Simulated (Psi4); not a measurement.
# CH2F3Si (SMILES [CH2][Si](F)(F)F) at UCCSD/def2-SVP

What is the energy change on altering one bond length of CH2F3Si at UCCSD/def2-SVP? 

The results are computed with Psi4 1.11.

2 further runs of the same task are left out: 2 set aside as unsound or not needed.

**1. Starting point**

CH2F3Si: 7 atoms, total charge 0, spin state doublet. SMILES: `[CH2][Si](F)(F)F`. The shape is that of a PBE0-D4/def2-TZVP optimisation.

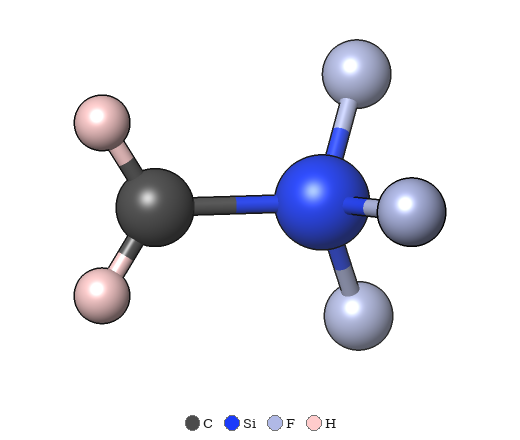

Viewed from a chosen angle; carbon dark grey, silicon blue, fluorine light blue, hydrogen pink.

**2. A single-point energy at UCCSD/def2-SVP**

Contents of ch2f3si.py:

```python
import psi4

psi4.set_memory('2200 MB')
psi4.set_num_threads(1)
psi4.core.set_output_file('output.dat', False)

molecule = psi4.geometry("""
0 2
C     -1.30731253     0.75910298     1.44280590
Si     0.83695970    -0.49302955    -0.91368258
F      0.01776343     0.33731611    -3.65510827
F      0.93617032    -3.47331662    -0.90914724
F      3.62241601     0.45599091    -0.44710920
H     -3.27130489     1.16444924     1.02460950
H     -0.71885182     1.12079656     3.37146038
units bohr
symmetry c1
""")

psi4.set_options({
    'basis': 'def2-SVP',
    'reference': 'uhf',
    'puream': True,
    'e_convergence': 1e-09,
    'd_convergence': 1e-08,
    'scf_type': 'pk',
    'num_frozen_docc': 9,
    'maxiter': 100,
})

E = psi4.energy("ccsd", molecule=molecule)
print('E =', round(E, 9))
for k, v in sorted(psi4.core.scalar_variables().items()):
    print(f'{k:45s} {v:18.10f}')
```

Run with:

```
$ python ch2f3si.py
```

output.dat:

```text
[...]
  Running in c1 symmetry.
[...]
  Nuclear repulsion =  252.903389428086939
[...]
  Multiplicity = 2
[...]
  Nalpha       = 25
  Nbeta        = 24
[...]
    Number of basis functions: 84
[...]
   @UHF iter   1:  -625.99005905809543   -1.08085e+00   5.68160e-03 ADIIS/DIIS
[...]
   @UHF iter  13:  -626.08271753491920   -7.84439e-12   6.48616e-09 DIIS
[...]
   @S^2 Observed:                7.589180069E-01
[...]
    Orbital Energies [Eh]
    ---------------------
    Alpha Occupied:
       1A    -68.892811     2A    -26.305105     3A    -26.304926
       4A    -26.303128     5A    -11.276141     6A     -6.249061
       7A     -4.362712     8A     -4.362697     9A     -4.359515
      10A     -1.612631    11A     -1.582246    12A     -1.580537
      13A     -0.982966    14A     -0.815430    15A     -0.748185
      16A     -0.747360    17A     -0.722556    18A     -0.696396
      19A     -0.695042    20A     -0.669944    21A     -0.667265
      22A     -0.650546    23A     -0.615135    24A     -0.566681
      25A     -0.439162
    Alpha Virtual:
[...]
  @UHF Final Energy:  -626.08271753491920
   => Energetics <=
    Nuclear Repulsion Energy =            252.9033894280869390
    One-Electron Energy =               -1374.1570844464765742
    Two-Electron Energy =                 495.1709774834704945
    Total Energy =                       -626.0827175349190838
  UHF NO Occupations:
  HONO-2 :   23  A 1.9991923
  HONO-1 :   24  A 1.9969374
[...]
 Multipole Moments:
 ------------------------------------------------------------------------------------
     Multipole            Electronic (a.u.)      Nuclear  (a.u.)        Total (a.u.)
 ------------------------------------------------------------------------------------
 L = 1.  Multiply by 2.5417464519 to convert [e a0] to [Debye]
 Dipole X            :          3.1577374           -3.8020410           -0.6443036
 Dipole Y            :         -1.8285982            2.1999371            0.3713389
 Dipole Z            :         -3.4705816            4.1778927            0.7073111
 Magnitude           :                                                    1.0263083
[...]
      * MP2 total energy                      = -626.834426886612277
[...]
      * CCSD total energy                     = -626.859393063018842
```

The script printed:

```text
E = -626.859393063
CC D1 DIAGNOSTIC                                    0.0000000000
CC D2 DIAGNOSTIC                                    0.0000000000
CC NEW D1 DIAGNOSTIC                                0.0000000000
CC T1 DIAGNOSTIC                                    0.0158789091
CCSD CORRELATION ENERGY                            -0.7766755281
CCSD DOUBLES ENERGY                                -0.7766755281
CCSD ITERATIONS                                    17.0000000000
CCSD OPPOSITE-SPIN CORRELATION ENERGY              -0.5949051803
CCSD SAME-SPIN CORRELATION ENERGY                  -0.1817703478
CCSD SINGLES ENERGY                                -0.0000000000
CCSD TOTAL ENERGY                                -626.8593930630
CURRENT CORRELATION ENERGY                         -0.7766755281
CURRENT ENERGY                                   -626.8593930630
CURRENT REFERENCE ENERGY                         -626.0827175349
DD SOLVATION ENERGY                                 0.0000000000
HF KINETIC ENERGY                                 625.3760906877
HF POTENTIAL ENERGY                             -1251.4588082226
HF TOTAL ENERGY                                  -626.0827175349
HF VIRIAL RATIO                                     2.0011299230
MP2 CORRELATION ENERGY                             -0.7517093517
MP2 DOUBLES ENERGY                                 -0.7517093517
MP2 OPPOSITE-SPIN CORRELATION ENERGY               -0.5500568691
MP2 SAME-SPIN CORRELATION ENERGY                   -0.2016524826
MP2 SINGLES ENERGY                                 -0.0000000000
MP2 TOTAL ENERGY                                 -626.8344268866
NUCLEAR REPULSION ENERGY                          252.9033894281
ONE-ELECTRON ENERGY                             -1374.1570844465
PCM POLARIZATION ENERGY                             0.0000000000
PE ENERGY                                           0.0000000000
SCF ITERATION ENERGY                             -626.0827175349
SCF ITERATIONS                                     13.0000000000
SCF TOTAL ENERGY                                 -626.0827175349
TWO-ELECTRON ENERGY                               495.1709774835
```

It took 38 s on 1 thread of Intel Xeon 6975P-C (Granite Rapids), shared host; peak memory 0.52 GiB.

**3. The distorted shape at the same level**

Contents of calc.inp:

```
memory 2200 MB

molecule {
  0 2
  C     -0.785219     0.344281     0.457323
  Si     0.349481    -0.318319    -0.789677
  F     -0.084019     0.121081    -2.240377
  F      0.401981    -1.895419    -0.787277
  F      1.823481     0.183881    -0.542777
  H     -1.824519     0.558781     0.236023
  H     -0.380400     0.593100     1.784100
  symmetry c1
}

set {
  reference       uhf
  puream          true
  e_convergence   1e-09
  d_convergence   1e-08
  scf_type        pk
  num_frozen_docc 9
  maxiter         100
}

result, w = energy("ccsd/def2-SVP", return_wfn=True)
```

Run with:

```
$ psi4 calc.inp calc.out -n 1
```

calc.out:

```text
[...]
  Running in c1 symmetry.
[...]
  Nuclear repulsion =  251.663441561091958
[...]
  Multiplicity = 2
[...]
  Nalpha       = 25
  Nbeta        = 24
[...]
    Number of basis functions: 84
[...]
   @UHF iter   1:  -625.94380132206675   -1.18239e+00   5.65065e-03 DIIS/ADIIS
[...]
   @UHF iter  16:  -626.03983077052146   -1.02318e-12   3.52317e-09 DIIS
[...]
   @S^2 Observed:                7.747745504E-01
[...]
    Orbital Energies [Eh]
    ---------------------
    Alpha Occupied:
       1A    -68.895813     2A    -26.307452     3A    -26.304797
       4A    -26.304224     5A    -11.304139     6A     -6.251776
       7A     -4.365449     8A     -4.365430     9A     -4.362329
      10A     -1.613675    11A     -1.583493    12A     -1.581225
      13A     -0.964089    14A     -0.813577    15A     -0.748964
      16A     -0.748208    17A     -0.720920    18A     -0.696979
      19A     -0.695975    20A     -0.669758    21A     -0.668097
      22A     -0.651471    23A     -0.589054    24A     -0.530581
      25A     -0.444541
    Alpha Virtual:
[...]
  @UHF Final Energy:  -626.03983077052146
   => Energetics <=
    Nuclear Repulsion Energy =            251.6634415610919575
    One-Electron Energy =               -1371.6616337359296267
    Two-Electron Energy =                 493.9583614043162356
    Total Energy =                       -626.0398307705213483
  UHF NO Occupations:
  HONO-2 :   23  A 1.9977460
  HONO-1 :   24  A 1.9906103
[...]
 Multipole Moments:
 ------------------------------------------------------------------------------------
     Multipole            Electronic (a.u.)      Nuclear  (a.u.)        Total (a.u.)
 ------------------------------------------------------------------------------------
 L = 1.  Multiply by 2.5417464519 to convert [e a0] to [Debye]
 Dipole X            :          3.0648034           -3.7135758           -0.6487724
 Dipole Y            :         -1.8897672            2.2543113            0.3645441
 Dipole Z            :         -3.7917648            4.4678337            0.6760690
 Magnitude           :                                                    1.0054190
[...]
      * MP2 total energy                      = -626.794027181230717
[...]
      * CCSD total energy                     = -626.821438636549260
[...]
```

It took 38 s on 1 thread of Intel Xeon 6975P-C (Granite Rapids), shared host; peak memory 0.52 GiB.

**4. Summary of results**

At UCCSD/def2-SVP, 9 core orbitals frozen:

| quantity | value |
| --- | --- |
| first shape: total energy | -626.85939 Eh |
| first shape: HOMO energy (Hartree–Fock orbitals) (highest over α and β) | -11.95 eV |
| first shape: LUMO energy (Hartree–Fock orbitals) (lowest over α and β) | 1.60 eV |
| first shape: correlation energy (9 core orbitals frozen) | -776.7 mEh |
| first shape: ⟨S²⟩ of the reference determinant | 0.759 |
| first shape: T1 diagnostic | 0.016 |
| distorted shape: total energy | -626.82144 Eh |
| distorted shape: HOMO energy (Hartree–Fock orbitals) (highest over α and β) | -12.10 eV |
| distorted shape: LUMO energy (Hartree–Fock orbitals) (lowest over α and β) | 1.62 eV |
| distorted shape: correlation energy (9 core orbitals frozen) | -781.6 mEh |
| distorted shape: ⟨S²⟩ of the reference determinant | 0.775 |
| distorted shape: T1 diagnostic | 0.018 |
| energy change with the C1–H7 bond stretched from 1.084 to 1.409 Å | 1.033 eV |

**Reading.** With the C1–H7 bond stretched from 1.084 to 1.409 Å the energy rises by 1.03 eV (24 kcal/mol). The first shape isn't relaxed at this level, so the change isn't measured from a minimum.
